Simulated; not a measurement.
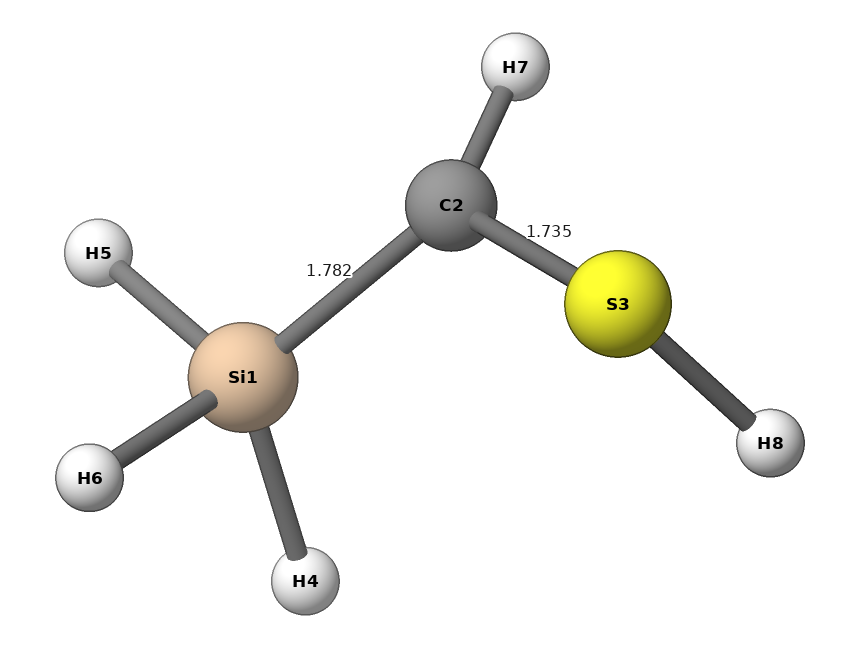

The numbers beside the sticks are distances in Å. Sticks don't show bond order. Charge −1, singlet. The computed structure is the end point of a PBE0-D4/def2-TZVPD optimisation. No frequency run is at hand to confirm it as a minimum.

Which of the marked bonds are single, double, triple or aromatic?

Answer. Si1–C2 single; C2–S3 single. This is one Lewis structure.

Give the structure as SMILES.

Answer. [SiH3][CH-]S

Cost: the PBE0-D4/def2-TZVPD relaxation behind this (8 atoms in its input) took 39 s (wall time) on 2 threads of Arm Neoverse V2. The host was shared, so the time is rough. The program was a development build.
